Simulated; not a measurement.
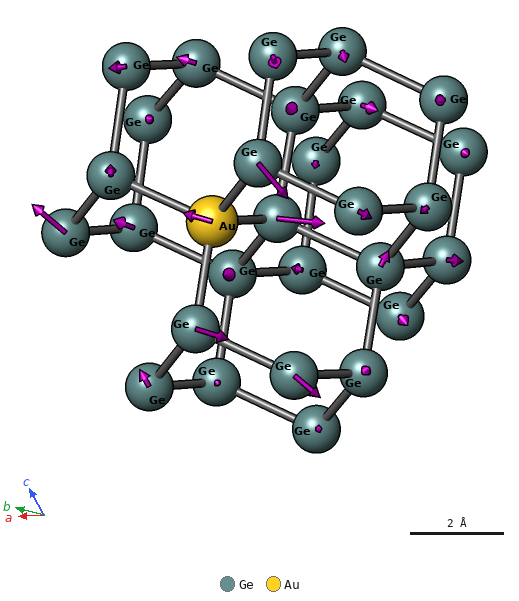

This is a relaxation of a defect cell of composition Ge127Au (cell charge −1). The starting structure is drawn; purple arrows show the displacements, magnified 10 times.

The picture is a ball-and-stick view of the atoms within 5.0 Å of the atom that moves most (axes of the cell of the calculation), seen from a free direction.

The atoms of the start lie slightly off their symmetric places, so part of the fall in energy undoes that.

All numbers below come from DFT, PBEsol, PAW, plane waves. Set-up: plane-wave cutoff 420 eV; k-point mesh 1 × 1 × 1; mesh shifted by (0.25, 0.25, 0.25); no spin polarisation; atoms relaxed in a fixed cell; force threshold 0.03 eV/Å; at most 80 steps.

Describe the change and its energy.

After 3 geometry steps the energy has fallen by 0.932 eV per cell of the calculation. Largest force component: 0.82 eV/Å at the start, 0.011 eV/Å at the end. A Ge atom moves most: 0.12 Å along [−3 −1 0]. By element the largest moves are Ge 0.12 Å, Au 0.07 Å. The lattice vectors keep their values. Among the contacts that change: Ge–Ge 2.533 → 2.428 Å, Ge–Ge 2.404 → 2.464 Å, Ge–Ge 2.484 → 2.428 Å, Au–Ge 2.475 → 2.421 Å. Among the angles between lasting bonds that change: Ge–Ge–Au 112.4° → 107.1°, Ge–Au–Ge 111.6° → 106.5°, Ge–Ge–Au 108.7° → 113.3°.

Limits of the set-up: the cell is charged, on a uniform background, and energies carry no finite-size correction.

Run time: the PBEsol relaxation behind this (128 atoms in its input) needed 20 s on one NVIDIA GB300 GPU, with 8 threads of Arm Neoverse V2. Command: `dft run in.yaml --threads 8 --pin off --max-ram 118750MiB --runs-dir r --events-out ev --progress --plain --backend cuda --devices 0,`. The host was shared, and the program was a development build.
